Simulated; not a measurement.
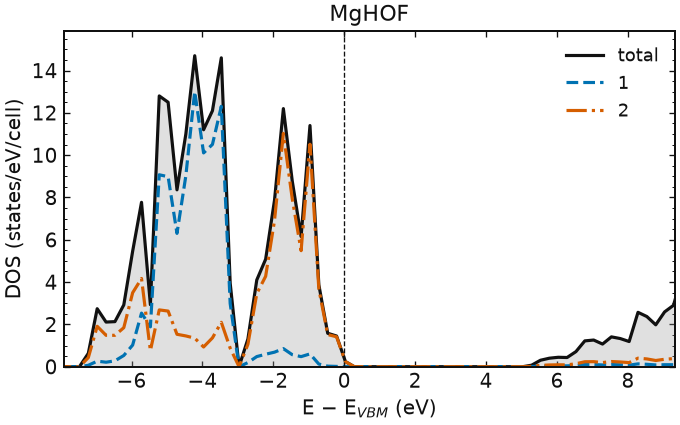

Density of states. Energies are counted from the top of the valence band. The partial curves are projected on Löwdin-orthogonalised atomic shells.

System: MgHOF, space group P1, 16 atoms in the cell, a structure borrowed from another compound.

Method: DFT with r2SCAN, PAW plane waves, no spin polarisation, 2×6×4 k mesh, 500 eV cutoff, Fermi-Dirac smearing of 0.1 eV.

**The numbered curves are projections. Which is which? The candidates: F, O.**

1 is F; 2 is O.

**Is there a gap at the Fermi level, and how wide?**

There is a gap; over the k points computed it is 5.33 eV.

The structure was built from a prototype or by substitution, so it need not be a known phase. The atoms aren't at rest in this cell (largest force 1.7 eV/Å), so the relaxed material can differ.

Timing: the run behind this (16 atoms in its input) took 80 s (wall time) on one thread (processor not recorded). The program was a development build.
